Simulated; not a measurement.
## CH₅NSeZn: molecular dynamics (part 1 of 5)

CH₅NSeZn, computed with RKS PBE/def2-SVP.

It belongs to a series of runs on one base structure; here: dynamics from the highest image of the converged band.

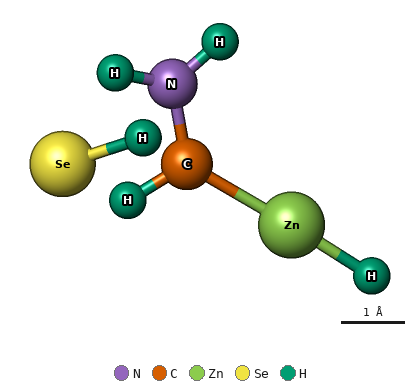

Fig. 1: The structure as given in the input (ball-and-stick view, seen at a tilt). Sticks mark near contacts. Bond lengths as drawn: C–H 1.11 Å, C–N 1.32 Å, C–Zn 1.95 Å, H–N 1.03 to 1.07 Å, H–Se 1.49 Å and H–Zn 1.54 Å.

Summary:

```json
{"quantity": "outcome", "value": "finished"}
{"quantity": "mean temperature over the second half", "value": "320 K"}
{"quantity": "trajectory", "value": "200 steps, 100 fs"}
{"quantity": "ensemble", "value": "nve"}
{"quantity": "temperature in the input", "value": "300.0 K"}
{"quantity": "time step", "value": "0.5 fs"}
{"quantity": "potential energy (last step)", "value": "−116338.4680 eV"}
{"quantity": "mean-field energy (last step)", "value": "−116338.4680 eV"}
{"quantity": "largest force (length of the vector) (last step)", "value": "2.046 eV/Å"}
{"quantity": "hardware", "value": "2 threads of Intel Xeon (Granite Rapids), 16 GiB of memory available, shared host"}
{"quantity": "wall time", "value": "4 min (CPU time 7.7 min)"}
{"quantity": "peak memory", "value": "0.18 GiB"}
```

Notes:

So short a trajectory is not equilibrated.

Input:
```yaml
crystal:
  periodic: [false, false, false]
  atoms:
    - { symbol: "N", position_ang: [0.420374, 0.945338, -0.628096] }
    - { symbol: C, position_ang: [0.526028, -0.338943, -0.338534] }
    - { symbol: Zn, position_ang: [1.484217, -1.246557, 1.098825] }
    - { symbol: Se, position_ang: [-2.537489, 0.051879, -0.74169] }
    - { symbol: H, position_ang: [-0.487952, 1.176266, -1.142263] }
    - { symbol: H, position_ang: [0.830561, 1.670983, -0.031254] }
    - { symbol: H, position_ang: [-0.122712, -0.943678, -1.005161] }
    - { symbol: H, position_ang: [2.259369, -2.020223, 2.17852] }
    - { symbol: H, position_ang: [-2.283895, 0.658634, 0.592553] }
basis:
  gaussian: { orbitals: def2-SVP }
hamiltonian:
  xc: pbe
md:
  timestep: 0.5
  n_steps: 200
  ensemble: nve
  temperature: 300.0
  initial_velocities: maxwell_boltzmann
  seed: 10417
```

Launch command:
```bash
dft run input.yaml --threads 2 --pin off --max-ram 3072MiB --backend cpu --events-out ev --progress --plain --runs-dir out
```

Log:
```
Engine: dft, x86_64-unknown-linux-gnu
Functional definition: PBE
  parameter kappa = 0.804
  parameter beta = 0.06672455060314922
  exchange = pbe_x(kappa = kappa, mu = beta*pi^2/3)
  correlation = pbe_c(beta = beta)
1324 factors; their error is unknown
mean field evaluation 1: about -116327.3742 eV, gradient 7.8e1 eV
mean field evaluation 2: about -116275.2709 eV, gradient 1.6e2 eV
mean field evaluation 4: about -116335.5671 eV, gradient 2.8e1 eV
mean field evaluation 8: about -116338.4700 eV, gradient 1.8e0 eV
mean field evaluation 16: about -116338.3329 eV, gradient 5.6e-2 eV
mean field evaluation 32: about -116334.3601 eV, gradient 1.3e1 eV
mean field -116338.33293503 eV, -4275.3548784080 hartree, gradient 1.4e-5 eV, S^2 0.000000; 2 other end points of the search recorded, 0 dependent functions left out
the calculation of the forces begins
reference -116338.33298183 eV, -4275.3548801278 hartree; 41, 41 occupied and 75, 75 virtual orbitals, 1324 factors
md step     0: t =     0.00 fs  T =   300.0 K  F+E_penalty+E_count = -116338.33293503 eV  E_kin = 0.271446 eV  conserved = -116338.06148903 eV  (77 SCF iters)
these checks for a lower state are left out or cut short: starts, cluster_reference, orbital_swaps, neighbouring_geometries, increment
1324 factors; their error is unknown
mean field -116338.32803759 eV, -4275.3546984304 hartree, gradient 1.7e-5 eV, S^2 0.000000; 0 other end points of the search recorded, 0 dependent functions left out
the calculation of the forces begins
reference -116338.32808443 eV, -4275.3547001517 hartree; 41, 41 occupied and 75, 75 virtual orbitals, 1324 factors
md step     1: t =     0.50 fs  T =   294.6 K  F+E_penalty+E_count = -116338.32803759 eV  E_kin = 0.266603 eV  conserved = -116338.06143478 eV  (35 SCF iters)
[... from here on the SCF iterations and repeated set-up lines of each step are left out, up to the last step ...]
md step     2: t =     1.00 fs  T =   280.1 K  F+E_penalty+E_count = -116338.31473779 eV  E_kin = 0.253452 eV  conserved = -116338.06128540 eV  (35 SCF iters)
md step     3: t =     1.50 fs  T =   259.0 K  F+E_penalty+E_count = -116338.29540479 eV  E_kin = 0.234323 eV  conserved = -116338.06108194 eV  (34 SCF iters)
md step     4: t =     2.00 fs  T =   234.7 K  F+E_penalty+E_count = -116338.27326674 eV  E_kin = 0.212395 eV  conserved = -116338.06087151 eV  (35 SCF iters)
md step     5: t =     2.50 fs  T =   211.1 K  F+E_penalty+E_count = -116338.25166548 eV  E_kin = 0.190970 eV  conserved = -116338.06069547 eV  (35 SCF iters)
md step     6: t =     3.00 fs  T =   191.0 K  F+E_penalty+E_count = -116338.23339196 eV  E_kin = 0.172808 eV  conserved = -116338.06058436 eV  (35 SCF iters)
md step     7: t =     3.50 fs  T =   176.4 K  F+E_penalty+E_count = -116338.22020558 eV  E_kin = 0.159653 eV  conserved = -116338.06055246 eV  (35 SCF iters)
md step     8: t =     4.00 fs  T =   168.0 K  F+E_penalty+E_count = -116338.21261044 eV  E_kin = 0.152015 eV  conserved = -116338.06059560 eV  (35 SCF iters)
md step     9: t =     4.50 fs  T =   164.9 K  F+E_penalty+E_count = -116338.20992691 eV  E_kin = 0.149234 eV  conserved = -116338.06069243 eV  (35 SCF iters)
md step    10: t =     5.00 fs  T =   165.6 K  F+E_penalty+E_count = -116338.21064767 eV  E_kin = 0.149841 eV  conserved = -116338.06080677 eV  (35 SCF iters)
md step    11: t =     5.50 fs  T =   168.1 K  F+E_penalty+E_count = -116338.21300239 eV  E_kin = 0.152102 eV  conserved = -116338.06090014 eV  (35 SCF iters)
md step    12: t =     6.00 fs  T =   170.9 K  F+E_penalty+E_count = -116338.21555076 eV  E_kin = 0.154605 eV  conserved = -116338.06094594 eV  (36 SCF iters)
md step    13: t =     6.50 fs  T =   173.1 K  F+E_penalty+E_count = -116338.21758344 eV  E_kin = 0.156642 eV  conserved = -116338.06094134 eV  (35 SCF iters)
md step    14: t =     7.00 fs  T =   174.9 K  F+E_penalty+E_count = -116338.21915932 eV  E_kin = 0.158252 eV  conserved = -116338.06090710 eV  (36 SCF iters)
md step    15: t =     7.50 fs  T =   176.7 K  F+E_penalty+E_count = -116338.22077971 eV  E_kin = 0.159904 eV  conserved = -116338.06087546 eV  (35 SCF iters)
md step    16: t =     8.00 fs  T =   179.1 K  F+E_penalty+E_count = -116338.22289356 eV  E_kin = 0.162022 eV  conserved = -116338.06087203 eV  (35 SCF iters)
md step    17: t =     8.50 fs  T =   181.9 K  F+E_penalty+E_count = -116338.22551318 eV  E_kin = 0.164611 eV  conserved = -116338.06090194 eV  (35 SCF iters)
md step    18: t =     9.00 fs  T =   184.8 K  F+E_penalty+E_count = -116338.22813267 eV  E_kin = 0.167181 eV  conserved = -116338.06095171 eV  (35 SCF iters)
md step    19: t =     9.50 fs  T =   186.7 K  F+E_penalty+E_count = -116338.22993614 eV  E_kin = 0.168936 eV  conserved = -116338.06099976 eV  (36 SCF iters)
md step    20: t =    10.00 fs  T =   186.9 K  F+E_penalty+E_count = -116338.23013815 eV  E_kin = 0.169111 eV  conserved = -116338.06102748 eV  (35 SCF iters)
md step    21: t =    10.50 fs  T =   184.8 K  F+E_penalty+E_count = -116338.22827695 eV  E_kin = 0.167251 eV  conserved = -116338.06102631 eV  (34 SCF iters)
md step    22: t =    11.00 fs  T =   180.5 K  F+E_penalty+E_count = -116338.22435123 eV  E_kin = 0.163353 eV  conserved = -116338.06099851 eV  (36 SCF iters)
md step    23: t =    11.50 fs  T =   174.4 K  F+E_penalty+E_count = -116338.21878563 eV  E_kin = 0.157831 eV  conserved = -116338.06095493 eV  (35 SCF iters)
md step    24: t =    12.00 fs  T =   167.3 K  F+E_penalty+E_count = -116338.21226764 eV  E_kin = 0.151360 eV  conserved = -116338.06090750 eV  (35 SCF iters)
md step    25: t =    12.50 fs  T =   159.9 K  F+E_penalty+E_count = -116338.20554257 eV  E_kin = 0.144672 eV  conserved = -116338.06087019 eV  (35 SCF iters)
md step    26: t =    13.00 fs  T =   152.9 K  F+E_penalty+E_count = -116338.19921740 eV  E_kin = 0.138370 eV  conserved = -116338.06084762 eV  (35 SCF iters)
md step    27: t =    13.50 fs  T =   146.8 K  F+E_penalty+E_count = -116338.19365810 eV  E_kin = 0.132817 eV  conserved = -116338.06084084 eV  (35 SCF iters)
md step    28: t =    14.00 fs  T =   141.6 K  F+E_penalty+E_count = -116338.18898306 eV  E_kin = 0.128139 eV  conserved = -116338.06084361 eV  (35 SCF iters)
md step    29: t =    14.50 fs  T =   137.4 K  F+E_penalty+E_count = -116338.18516243 eV  E_kin = 0.124317 eV  conserved = -116338.06084502 eV  (35 SCF iters)
md step    30: t =    15.00 fs  T =   134.1 K  F+E_penalty+E_count = -116338.18217508 eV  E_kin = 0.121335 eV  conserved = -116338.06083994 eV  (35 SCF iters)
md step    31: t =    15.50 fs  T =   131.8 K  F+E_penalty+E_count = -116338.18011435 eV  E_kin = 0.119287 eV  conserved = -116338.06082740 eV  (35 SCF iters)
md step    32: t =    16.00 fs  T =   130.8 K  F+E_penalty+E_count = -116338.17917323 eV  E_kin = 0.118352 eV  conserved = -116338.06082075 eV  (35 SCF iters)
md step    33: t =    16.50 fs  T =   131.1 K  F+E_penalty+E_count = -116338.17944746 eV  E_kin = 0.118609 eV  conserved = -116338.06083829 eV  (35 SCF iters)
md step    34: t =    17.00 fs  T =   132.4 K  F+E_penalty+E_count = -116338.18066154 eV  E_kin = 0.119770 eV  conserved = -116338.06089149 eV  (35 SCF iters)
md step    35: t =    17.50 fs  T =   133.8 K  F+E_penalty+E_count = -116338.18200824 eV  E_kin = 0.121036 eV  conserved = -116338.06097177 eV  (35 SCF iters)
md step    36: t =    18.00 fs  T =   134.0 K  F+E_penalty+E_count = -116338.18228640 eV  E_kin = 0.121236 eV  conserved = -116338.06105039 eV  (35 SCF iters)
md step    37: t =    18.50 fs  T =   131.8 K  F+E_penalty+E_count = -116338.18034048 eV  E_kin = 0.119249 eV  conserved = -116338.06109194 eV  (36 SCF iters)
md step    38: t =    19.00 fs  T =   126.6 K  F+E_penalty+E_count = -116338.17559305 eV  E_kin = 0.114518 eV  conserved = -116338.06107503 eV  (36 SCF iters)
md step    39: t =    19.50 fs  T =   118.7 K  F+E_penalty+E_count = -116338.16837175 eV  E_kin = 0.107369 eV  conserved = -116338.06100231 eV  (35 SCF iters)
md step    40: t =    20.00 fs  T =   109.4 K  F+E_penalty+E_count = -116338.15986371 eV  E_kin = 0.098966 eV  conserved = -116338.06089818 eV  (36 SCF iters)
md step    41: t =    20.50 fs  T =   100.5 K  F+E_penalty+E_count = -116338.15174505 eV  E_kin = 0.090951 eV  conserved = -116338.06079382 eV  (36 SCF iters)
md step    42: t =    21.00 fs  T =    93.9 K  F+E_penalty+E_count = -116338.14569552 eV  E_kin = 0.084981 eV  conserved = -116338.06071437 eV  (83 SCF iters)
md step    43: t =    21.50 fs  T =    91.0 K  F+E_penalty+E_count = -116338.14299534 eV  E_kin = 0.082321 eV  conserved = -116338.06067467 eV  (36 SCF iters)
md step    44: t =    22.00 fs  T =    92.4 K  F+E_penalty+E_count = -116338.14428379 eV  E_kin = 0.083604 eV  conserved = -116338.06067945 eV  (36 SCF iters)
md step    45: t =    22.50 fs  T =    98.1 K  F+E_penalty+E_count = -116338.14946886 eV  E_kin = 0.088741 eV  conserved = -116338.06072804 eV  (36 SCF iters)
md step    46: t =    23.00 fs  T =   107.1 K  F+E_penalty+E_count = -116338.15775192 eV  E_kin = 0.096940 eV  conserved = -116338.06081177 eV  (36 SCF iters)
md step    47: t =    23.50 fs  T =   118.1 K  F+E_penalty+E_count = -116338.16778631 eV  E_kin = 0.106875 eV  conserved = -116338.06091094 eV  (35 SCF iters)
md step    48: t =    24.00 fs  T =   129.3 K  F+E_penalty+E_count = -116338.17799649 eV  E_kin = 0.116999 eV  conserved = -116338.06099750 eV  (35 SCF iters)
md step    49: t =    24.50 fs  T =   139.2 K  F+E_penalty+E_count = -116338.18701541 eV  E_kin = 0.125971 eV  conserved = -116338.06104416 eV  (35 SCF iters)
md step    50: t =    25.00 fs  T =   147.1 K  F+E_penalty+E_count = -116338.19409548 eV  E_kin = 0.133057 eV  conserved = -116338.06103822 eV  (35 SCF iters)
md step    51: t =    25.50 fs  T =   152.8 K  F+E_penalty+E_count = -116338.19928802 eV  E_kin = 0.138296 eV  conserved = -116338.06099155 eV  (35 SCF iters)
md step    52: t =    26.00 fs  T =   157.3 K  F+E_penalty+E_count = -116338.20325014 eV  E_kin = 0.142313 eV  conserved = -116338.06093742 eV  (35 SCF iters)
md step    53: t =    26.50 fs  T =   161.2 K  F+E_penalty+E_count = -116338.20673204 eV  E_kin = 0.145818 eV  conserved = -116338.06091430 eV  (35 SCF iters)
md step    54: t =    27.00 fs  T =   164.7 K  F+E_penalty+E_count = -116338.21000593 eV  E_kin = 0.149065 eV  conserved = -116338.06094126 eV  (35 SCF iters)
md step    55: t =    27.50 fs  T =   167.5 K  F+E_penalty+E_count = -116338.21258231 eV  E_kin = 0.151576 eV  conserved = -116338.06100677 eV  (35 SCF iters)
md step    56: t =    28.00 fs  T =   168.3 K  F+E_penalty+E_count = -116338.21339466 eV  E_kin = 0.152321 eV  conserved = -116338.06107411 eV  (34 SCF iters)
md step    57: t =    28.50 fs  T =   166.1 K  F+E_penalty+E_count = -116338.21136133 eV  E_kin = 0.150259 eV  conserved = -116338.06110247 eV  (35 SCF iters)
md step    58: t =    29.00 fs  T =   160.2 K  F+E_penalty+E_count = -116338.20602008 eV  E_kin = 0.144954 eV  conserved = -116338.06106595 eV  (35 SCF iters)
md step    59: t =    29.50 fs  T =   151.4 K  F+E_penalty+E_count = -116338.19793381 eV  E_kin = 0.136970 eV  conserved = -116338.06096351 eV  (35 SCF iters)
md step    60: t =    30.00 fs  T =   141.3 K  F+E_penalty+E_count = -116338.18870962 eV  E_kin = 0.127892 eV  conserved = -116338.06081773 eV  (35 SCF iters)
md step    61: t =    30.50 fs  T =   132.6 K  F+E_penalty+E_count = -116338.18064397 eV  E_kin = 0.119976 eV  conserved = -116338.06066786 eV  (35 SCF iters)
md step    62: t =    31.00 fs  T =   127.7 K  F+E_penalty+E_count = -116338.17611229 eV  E_kin = 0.115558 eV  conserved = -116338.06055465 eV  (35 SCF iters)
md step    63: t =    31.50 fs  T =   128.6 K  F+E_penalty+E_count = -116338.17689791 eV  E_kin = 0.116384 eV  conserved = -116338.06051384 eV  (35 SCF iters)
md step    64: t =    32.00 fs  T =   136.0 K  F+E_penalty+E_count = -116338.18364052 eV  E_kin = 0.123080 eV  conserved = -116338.06056100 eV  (35 SCF iters)
md step    65: t =    32.50 fs  T =   149.1 K  F+E_penalty+E_count = -116338.19559370 eV  E_kin = 0.134908 eV  conserved = -116338.06068540 eV  (35 SCF iters)
md step    66: t =    33.00 fs  T =   165.7 K  F+E_penalty+E_count = -116338.21078579 eV  E_kin = 0.149930 eV  conserved = -116338.06085559 eV  (35 SCF iters)
md step    67: t =    33.50 fs  T =   182.9 K  F+E_penalty+E_count = -116338.22654082 eV  E_kin = 0.165517 eV  conserved = -116338.06102333 eV  (35 SCF iters)
md step    68: t =    34.00 fs  T =   197.9 K  F+E_penalty+E_count = -116338.24022368 eV  E_kin = 0.179081 eV  conserved = -116338.06114302 eV  (36 SCF iters)
md step    69: t =    34.50 fs  T =   208.6 K  F+E_penalty+E_count = -116338.24995793 eV  E_kin = 0.188773 eV  conserved = -116338.06118483 eV  (36 SCF iters)
md step    70: t =    35.00 fs  T =   214.3 K  F+E_penalty+E_count = -116338.25508449 eV  E_kin = 0.193937 eV  conserved = -116338.06114778 eV  (36 SCF iters)
md step    71: t =    35.50 fs  T =   215.6 K  F+E_penalty+E_count = -116338.25618176 eV  E_kin = 0.195123 eV  conserved = -116338.06105891 eV  (35 SCF iters)
md step    72: t =    36.00 fs  T =   214.1 K  F+E_penalty+E_count = -116338.25464123 eV  E_kin = 0.193678 eV  conserved = -116338.06096323 eV  (35 SCF iters)
md step    73: t =    36.50 fs  T =   211.2 K  F+E_penalty+E_count = -116338.25198054 eV  E_kin = 0.191081 eV  conserved = -116338.06089977 eV  (36 SCF iters)
md step    74: t =    37.00 fs  T =   208.2 K  F+E_penalty+E_count = -116338.24923622 eV  E_kin = 0.188353 eV  conserved = -116338.06088296 eV  (36 SCF iters)
md step    75: t =    37.50 fs  T =   205.4 K  F+E_penalty+E_count = -116338.24672739 eV  E_kin = 0.185828 eV  conserved = -116338.06089920 eV  (35 SCF iters)
md step    76: t =    38.00 fs  T =   202.6 K  F+E_penalty+E_count = -116338.24425127 eV  E_kin = 0.183332 eV  conserved = -116338.06091944 eV  (35 SCF iters)
md step    77: t =    38.50 fs  T =   199.6 K  F+E_penalty+E_count = -116338.24151425 eV  E_kin = 0.180594 eV  conserved = -116338.06091991 eV  (36 SCF iters)
md step    78: t =    39.00 fs  T =   196.3 K  F+E_penalty+E_count = -116338.23850068 eV  E_kin = 0.177607 eV  conserved = -116338.06089371 eV  (35 SCF iters)
md step    79: t =    39.50 fs  T =   193.1 K  F+E_penalty+E_count = -116338.23559536 eV  E_kin = 0.174745 eV  conserved = -116338.06084989 eV  (35 SCF iters)
md step    80: t =    40.00 fs  T =   190.8 K  F+E_penalty+E_count = -116338.23346368 eV  E_kin = 0.172660 eV  conserved = -116338.06080415 eV  (35 SCF iters)
md step    81: t =    40.50 fs  T =   190.1 K  F+E_penalty+E_count = -116338.23281854 eV  E_kin = 0.172048 eV  conserved = -116338.06077012 eV  (35 SCF iters)
md step    82: t =    41.00 fs  T =   191.7 K  F+E_penalty+E_count = -116338.23420460 eV  E_kin = 0.173449 eV  conserved = -116338.06075599 eV  (35 SCF iters)
md step    83: t =    41.50 fs  T =   195.7 K  F+E_penalty+E_count = -116338.23785664 eV  E_kin = 0.177090 eV  conserved = -116338.06076621 eV  (34 SCF iters)
md step    84: t =    42.00 fs  T =   202.0 K  F+E_penalty+E_count = -116338.24361591 eV  E_kin = 0.182812 eV  conserved = -116338.06080370 eV  (35 SCF iters)
md step    85: t =    42.50 fs  T =   210.0 K  F+E_penalty+E_count = -116338.25087785 eV  E_kin = 0.190009 eV  conserved = -116338.06086881 eV  (36 SCF iters)
md step    86: t =    43.00 fs  T =   218.4 K  F+E_penalty+E_count = -116338.25859395 eV  E_kin = 0.197640 eV  conserved = -116338.06095419 eV  (35 SCF iters)
md step    87: t =    43.50 fs  T =   225.9 K  F+E_penalty+E_count = -116338.26540151 eV  E_kin = 0.204362 eV  conserved = -116338.06103983 eV  (35 SCF iters)
md step    88: t =    44.00 fs  T =   230.8 K  F+E_penalty+E_count = -116338.26993475 eV  E_kin = 0.208836 eV  conserved = -116338.06109898 eV  (35 SCF iters)
md step    89: t =    44.50 fs  T =   232.2 K  F+E_penalty+E_count = -116338.27124092 eV  E_kin = 0.210131 eV  conserved = -116338.06110974 eV  (35 SCF iters)
md step    90: t =    45.00 fs  T =   229.9 K  F+E_penalty+E_count = -116338.26910796 eV  E_kin = 0.208039 eV  conserved = -116338.06106926 eV  (79 SCF iters)
md step    91: t =    45.50 fs  T =   224.5 K  F+E_penalty+E_count = -116338.26410044 eV  E_kin = 0.203102 eV  conserved = -116338.06099854 eV  (35 SCF iters)
md step    92: t =    46.00 fs  T =   217.0 K  F+E_penalty+E_count = -116338.25725842 eV  E_kin = 0.196331 eV  conserved = -116338.06092775 eV  (35 SCF iters)
md step    93: t =    46.50 fs  T =   208.6 K  F+E_penalty+E_count = -116338.24964879 eV  E_kin = 0.188771 eV  conserved = -116338.06087778 eV  (35 SCF iters)
md step    94: t =    47.00 fs  T =   200.3 K  F+E_penalty+E_count = -116338.24204363 eV  E_kin = 0.181193 eV  conserved = -116338.06085091 eV  (35 SCF iters)
md step    95: t =    47.50 fs  T =   192.4 K  F+E_penalty+E_count = -116338.23488188 eV  E_kin = 0.174048 eV  conserved = -116338.06083393 eV  (35 SCF iters)
md step    96: t =    48.00 fs  T =   185.3 K  F+E_penalty+E_count = -116338.22845684 eV  E_kin = 0.167645 eV  conserved = -116338.06081227 eV  (35 SCF iters)
md step    97: t =    48.50 fs  T =   179.4 K  F+E_penalty+E_count = -116338.22312803 eV  E_kin = 0.162345 eV  conserved = -116338.06078262 eV  (35 SCF iters)
md step    98: t =    49.00 fs  T =   175.3 K  F+E_penalty+E_count = -116338.21938072 eV  E_kin = 0.158630 eV  conserved = -116338.06075121 eV  (35 SCF iters)
md step    99: t =    49.50 fs  T =   173.5 K  F+E_penalty+E_count = -116338.21770988 eV  E_kin = 0.156976 eV  conserved = -116338.06073380 eV  (35 SCF iters)
md step   100: t =    50.00 fs  T =   174.2 K  F+E_penalty+E_count = -116338.21839265 eV  E_kin = 0.157650 eV  conserved = -116338.06074314 eV  (35 SCF iters)
md step   101: t =    50.50 fs  T =   177.4 K  F+E_penalty+E_count = -116338.22129014 eV  E_kin = 0.160507 eV  conserved = -116338.06078331 eV  (35 SCF iters)
md step   102: t =    51.00 fs  T =   182.3 K  F+E_penalty+E_count = -116338.22577652 eV  E_kin = 0.164926 eV  conserved = -116338.06085056 eV  (35 SCF iters)
md step   103: t =    51.50 fs  T =   187.8 K  F+E_penalty+E_count = -116338.23082435 eV  E_kin = 0.169896 eV  conserved = -116338.06092854 eV  (35 SCF iters)
md step   104: t =    52.00 fs  T =   192.6 K  F+E_penalty+E_count = -116338.23524571 eV  E_kin = 0.174248 eV  conserved = -116338.06099775 eV  (35 SCF iters)
md step   105: t =    52.50 fs  T =   195.6 K  F+E_penalty+E_count = -116338.23800106 eV  E_kin = 0.176961 eV  conserved = -116338.06103984 eV  (35 SCF iters)
md step   106: t =    53.00 fs  T =   196.1 K  F+E_penalty+E_count = -116338.23848671 eV  E_kin = 0.177443 eV  conserved = -116338.06104420 eV  (35 SCF iters)
md step   107: t =    53.50 fs  T =   194.2 K  F+E_penalty+E_count = -116338.23670047 eV  E_kin = 0.175689 eV  conserved = -116338.06101108 eV  (35 SCF iters)
md step   108: t =    54.00 fs  T =   190.4 K  F+E_penalty+E_count = -116338.23322585 eV  E_kin = 0.172271 eV  conserved = -116338.06095437 eV  (35 SCF iters)
```
